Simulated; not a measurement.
# LuPb2: single-point calculation

- system: LuPb2 (I4/mmm, 3 atoms in the cell)
- method: DFT, PBEsol, plane waves, PAW, no spin polarisation

The structure was built on a prototype by a generator; it need not be a known phase.

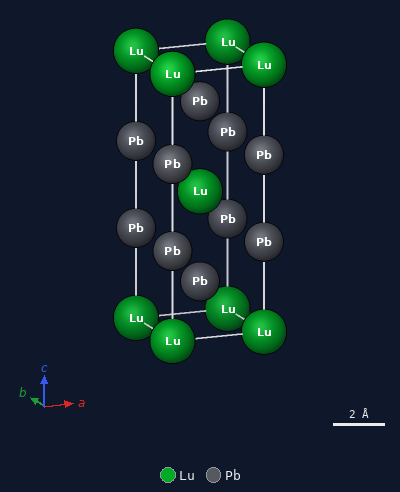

The input geometry (spheres-only view of the cell 2 times as large as that of the calculation, set on its symmetry axes, seen slightly off an axis). An atom can appear more than once, as a periodic image.

Input file:
```yaml
crystal:
  lattice:
    - [-1.9367342472, 1.9367342472, 5.4276422581]
    - [1.9367342472, -1.9367342472, 5.4276422581]
    - [1.9367342472, 1.9367342472, -5.4276422581]
  atoms:
    - { symbol: Lu, position: [0.0, 0.0, 0.0] }
    - { symbol: Pb, position: [0.3371749033, 0.3371749033, 0.0] }
    - { symbol: Pb, position: [0.6628250967, 0.6628250967, 0.0] }
basis:
  ecutwfc: 420
  ecutrho_ratio: 8
kpoints:
  mp_grid: { grid: [12, 12, 12] }
hamiltonian:
  xc: pbesol
scf:
  occupations: { method: gaussian, width: 0.05 }
output:
  forces: true
  eigenvalues: true
  stress: true
```

Run as:
```bash
dft run input.yaml --threads 8 --pin off --max-ram 14336MiB --backend cpu --events-out ev --progress --plain --runs-dir out
```

The program's output:
```
basis.fft_grid_basis auto: the FFT boxes are laid along the combinations [[1, 0, 1], [0, 1, 1], [0, 0, 1]] of the cell's own vectors, 3.873, 3.873 and 6.080 Å long. The dense box has 40×40×60 points. Along the cell's own vectors, as sized, it would have 60×60×60, 2.25 times as many. Of the 16 symmetry operations that the crystal satisfies within crystal.symmetry.tolerance (time reversal apart; of a slab, those that keep its plane) the dense box along the cell's own vectors carries 16, and the one as laid loses 12 of those. basis.fft_grid_basis: typed keeps the cell's own vectors: state it where this run's energies or levels are differenced outside the engine with another run's, or held beside a run that keeps those vectors.
Engine: dft, aarch64-unknown-linux-gnu
Pseudopotentials: kind: paw
Pseudopotential: Lu, paw, valence charge 25, recommended cutoff 420 eV (normal), Lu.paw
Pseudopotential: Pb, paw, valence charge 14, recommended cutoff 420 eV (normal), Pb.paw
Functional definition: PBEsol
  exchange = pbesol_x
  correlation = pbesol_c
Crystal: 3 atoms, lattice volume = 81.435 Å³
Basis set: ecut = 420 eV, 1599 PW (Γ), FFT grids on a1+a3, a2+a3, a3, exchange–correlation on 80×80×120 points (8 copies of the dense FFT grid, shifted against one another)
Bands: 32, of which v1, the nominal top of the filled ones, is band 27 counted from 1 (26 counted from 0)
Symmetry: 16 space group operations
Space group: I4/mmm (ITA 139), of the structure as read, at distance tolerance 4.3e-5 Å
k-points: 163 of 1728
Non-local potential: Lu, projectors of the file, l = 0: 3, l = 1: 2, l = 2: 2, l = 3: 3
Non-local potential: Pb, projectors of the file, l = 0: 2, l = 1: 2, l = 2: 2, l = 3: 2
PAW form: soft (Blöchl's): semilocal exchange-correlation on the pseudo side does not see the compensation charge
PAW frozen core: Lu, regenerated for the run's functional, and the local potential with it (the file was generated under x = pbe(κ = 0.804, μ = 0.2195149727645171), c = pbe(β = 0.06672455060314922))
PAW frozen core: Pb, regenerated for the run's functional, and the local potential with it (the file was generated under x = pbe(κ = 0.804, μ = 0.2195149727645171), c = pbe(β = 0.06672455060314922))
PAW one-centre angular grid: Lu, 590 points (default); XC on 64 Gauss nodes
PAW one-centre angular grid: Pb, 590 points (default); XC on 64 Gauss nodes
Initial density: superposition of atomic densities (neutral atoms: chi_scale 0, normalization atom), corrected by the library's trained network
Initial wavefunctions: pseudopotential atomic-orbital guess
Functional: x = pbesol(κ = 0.804, μ = 0.12345679012345678), c = pbesol(β = 0.046)
SCF iter   1: F=—  HF=-38121.857466 eV  |F-HF|=—  |Δ(HF+E_count)|=         —  Δρ=2.91e-3  dr2=1.49e-2  ethr=1.77e-3  ⟨swp⟩=6.9  Hψ=24047  notcnv=0
preconditioner: auto → Kerker (q_TF=auto, 2.540 Å⁻¹)  [metal: Δε(μ)=0.009 eV  Ē_g=14.648 eV  σ=0.050 eV  W_gap=0.10  n_scr=24 (ndim 8)  ℏωp=29.4 eV  f_vac=0.000  D(μ)=2.54/eV (n_scr^D=16)]
SCF iter   2: F=—  HF=-38121.851637 eV  |F-HF|=—  |Δ(HF+E_count)|=   5.83e-3  Δρ=1.73e-3  dr2=6.00e-3  ethr=2.81e-5  ⟨swp⟩=2.8  Hψ=11635  notcnv=0  defer=57
SCF iter   3: F=—  HF=-38121.850292 eV  |F-HF|=—  |Δ(HF+E_count)|=   1.34e-3  Δρ=5.53e-4  dr2=2.31e-4  ethr=1.13e-5  ⟨swp⟩=2.0  Hψ=8698  notcnv=0  defer=57
SCF iter   4: F=—  HF=-38121.850273 eV  |F-HF|=—  |Δ(HF+E_count)|=   1.91e-5  Δρ=4.46e-4  dr2=1.10e-4  ethr=4.35e-7  ⟨swp⟩=3.0  Hψ=12527  notcnv=0  defer=58
SCF iter   5: F=—  HF=-38121.850212 eV  |F-HF|=—  |Δ(HF+E_count)|=   6.14e-5  Δρ=1.07e-4  dr2=2.28e-5  ethr=2.08e-7  ⟨swp⟩=2.8  Hψ=9920  notcnv=0  defer=58
SCF iter   6: F=—  HF=-38121.850205 eV  |F-HF|=—  |Δ(HF+E_count)|=   6.96e-6  Δρ=6.04e-5  dr2=6.43e-6  ethr=4.29e-8  ⟨swp⟩=2.0  Hψ=8227  notcnv=0  defer=58
SCF iter   7: F=—  HF=-38121.850203 eV  |F-HF|=—  |Δ(HF+E_count)|=   1.63e-6  Δρ=2.22e-5  dr2=6.59e-7  ethr=1.21e-8  ⟨swp⟩=2.0  Hψ=7469  notcnv=0  defer=58
SCF iter   8: F=-38121.850203 eV  HF=-38121.850203 eV  |F-HF|=2.83e-8  |Δ(HF+E_count)|=   6.97e-8  Δρ=5.60e-6  dr2=3.47e-8  ethr=1.89e-10  ⟨swp⟩=10.3  Hψ=39402  notcnv=0
SCF 1 converged in 8 iterations: F = -38121.850203 eV  dr2 = 3.47e-8
  greatest PAW one-centre occupation: 0.998 electrons in one spin orbital (limit 2), on the Lu atom at site 0 (counted from 0), in its partial waves of l = 0
```

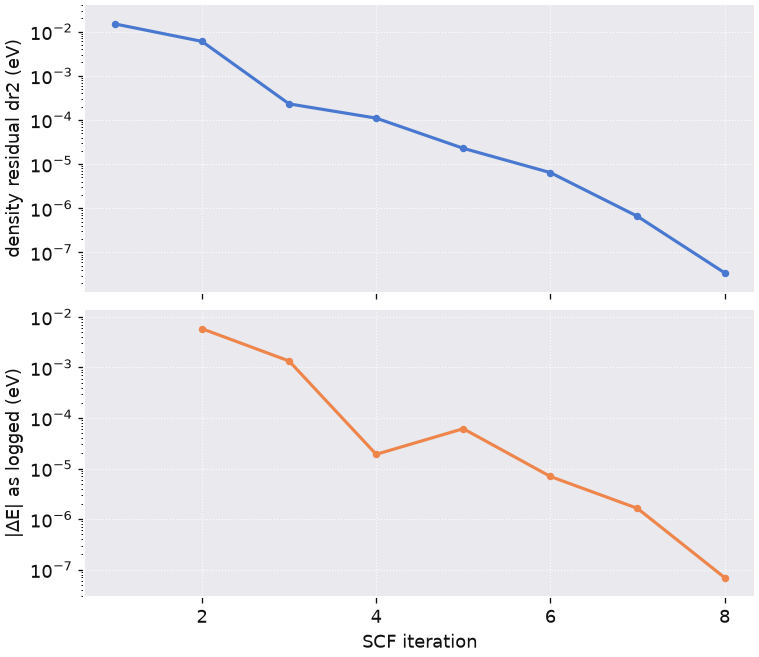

Convergence of the self-consistent field: density residual dr2 and size of the energy change against the SCF iteration. The residual falls at every step.

```
SCF converged after 8 iterations
Free energy (F): -38121.850203 eV
Harris-Foulkes:  -38121.850203 eV  (|F-HF|=2.83e-8)
Internal energy: -38121.847033 eV  (E = F + TS)
E sigma→0 (E₀):  -38121.848618 eV
Entropy (-TS):   -0.003170 eV (-1.057 meV/atom)
Fermi energy:    13.104869 eV
--- Per-component energies (eV) ---
  E_band       = -36.625852
  E_kinetic    = 1000.564201
  E_local      = -9033.240563  (includes V_loc(G=0)·N_el)
  E_nonlocal   = 1285.969930
  E_hartree    = 3780.833707
  E_xc         = -654.320819
  E_vxc        = -523.121937  (∫ρ·V_xc dr)
  E_paw        = -27770.981286  (= ΣΔE_a)
  E_vpaw       = -328.464384  (= ΣTr[D̂ρ^β])
  E_aug_tail   = 0.000003  (compensation charges beyond the density's cutoff)
  E_ewald      = -6731.988607
  E_core_change = 1.316401  (= ΣΔE_core)
  E_smearing   = -0.003170  (= −TS)
  E_closure    = 0.000000  (closes the sum)
  Σ components = -38121.850203   (vs F -38121.850203, Δ=0.00e0)
--- Forces (eV/Å), atoms counted from 1 ---
  atom   1  Lu     0.00000000     0.00000000     0.00000000
  atom   2  Pb     0.00000000     0.00000000    -0.00037532
  atom   3  Pb     0.00000000     0.00000000     0.00037532
  max |Σ_I F_I| component: 8.33e-17 eV/Å
--- Stress (GPa, compression-positive) ---
        0.003790       0.000000       0.000000
        0.000000       0.003790      -0.000000
        0.000000       0.000000      -0.001307
  P = ⅓ Tr σ = 0.0021 GPa (0.021 kbar)
--- Band table (eV; the first three rows and the last of 163) ---
  k-point 0: bands = ["-43.5487", "-14.2541", "-14.1720", "-14.1720", "-3.6091", "-3.5568", "-3.5383", "-3.5383", "-3.5144", "-3.4537", "-3.4310", "-3.3702", "-3.3702", "-3.3278", "1.8713", "6.3987", "7.6962", "7.6968", "7.6968", "7.7028", "7.7101", "7.7101", "7.7432", "9.2407", "13.0717", "13.0717", "13.2586", "15.2734", "16.1006", "16.6225", "16.6331", "16.6331"]
  k-point 1: bands = ["-43.5485", "-14.2528", "-14.1776", "-14.1772", "-3.5993", "-3.5668", "-3.5414", "-3.5361", "-3.5007", "-3.4571", "-3.4325", "-3.3780", "-3.3631", "-3.3266", "2.0215", "6.3731", "7.6954", "7.6970", "7.6974", "7.7010", "7.7087", "7.7093", "7.7378", "9.4217", "12.7030", "12.8954", "13.1834", "14.6976", "15.4168", "16.2890", "16.7692", "17.4252"]
  k-point 2: bands = ["-43.5478", "-14.2493", "-14.1927", "-14.1913", "-3.5995", "-3.5856", "-3.5417", "-3.5165", "-3.4759", "-3.4588", "-3.4315", "-3.4007", "-3.3489", "-3.3190", "2.4613", "6.3082", "7.6931", "7.6960", "7.6982", "7.6994", "7.7054", "7.7076", "7.7322", "9.8965", "11.8877", "12.4812", "13.0133", "13.0456", "15.8775", "16.0848", "17.0787", "17.7604"]
  k-point 162: bands = ["-43.5487", "-14.2558", "-14.1718", "-14.1718", "-3.6414", "-3.6191", "-3.5751", "-3.5751", "-3.5502", "-3.4209", "-3.3346", "-3.3332", "-3.3332", "-3.3264", "2.6965", "4.1949", "7.6801", "7.6963", "7.6975", "7.6975", "7.7029", "7.7061", "7.7061", "12.8442", "13.2216", "13.6867", "13.6867", "14.2869", "14.6775", "14.9246", "14.9246", "16.6157"]
```

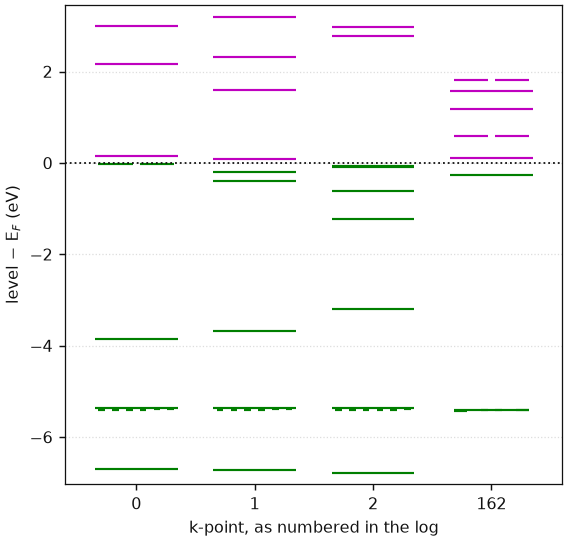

Kohn–Sham levels near the Fermi level (dotted) at the few k-points that the log prints; levels within 0.02 eV of each other stand side by side. The system is metallic on the full mesh.

Results in brief:

| quantity | value |
| --- | --- |
| outcome | converged |
| space group (tolerance 0.01 Å) | I4/mmm (139) |
| electrons treated | 53 |
| free energy | −38121.8502 eV |
| Fermi energy | 13.105 eV |
| gap on the k-point mesh | none (metallic) |
| pressure | 0.00 GPa |
| largest force (length of the vector) | under 0.001 eV/Å |
| hardware | 8 threads of Arm Neoverse V2, 24 GiB of memory available, shared host |
| wall time | 3.7 s (CPU time 27 s) |
| peak memory | 0.74 GiB |

Remarks:

Settings chosen away from the usual ones: basis.ecutrho_ratio set to 8. Spin–orbit coupling is left out, which matters for Pb.
